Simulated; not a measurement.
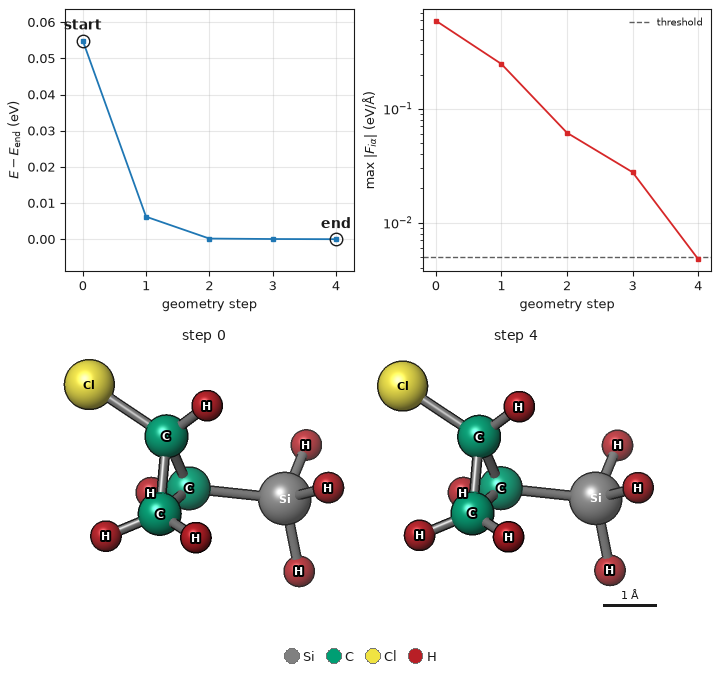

First and last geometry of a relaxation of C$_{3}$H$_{7}$ClSi, with the history of the run. The picture is a ball-and-stick view, seen at a tilt.

The start comes from PBE-D4/def2-SVP.

Method: RKS PBE0-D4/def2-TZVP. Set-up: force threshold 0.005 eV/Å; at most 150 steps.

Question: Did the run converge, and what did it change?

Answer: It converged. The largest move after the best rigid fit is that of an H atom, 0.044 Å. Largest moves by element: H 0.044 Å, Cl 0.037 Å, Si 0.024 Å, C 0.020 Å. Among the contacts that change: C–Si 1.881 → 1.859 Å, C–Cl 1.775 → 1.753 Å, C–H 1.101 → 1.082 Å, H–Si 1.505 → 1.487 Å. Over 4 geometry steps the energy falls by 0.055 eV. Largest force component: 0.59 eV/Å at the start, 0.0048 eV/Å at the end.

```
step  E − E(0), eV  largest force component, eV/Å
   0        0.0000                         0.5939
   1       -0.0487                         0.2476
   2       -0.0548                         0.0616
   3       -0.0549                         0.0277
   4       -0.0549                         0.0048
```

Cost: the PBE0-D4/def2-TZVP relaxation behind this (12 atoms in its input) needed 16 s on 4 threads of Intel Xeon Platinum 8488C. Command: `dft run in.yaml --threads 4 --pin off --events-out ev --progress --plain --max-ram 10444MiB`. The host was shared, so the time is rough. The program was a development build.
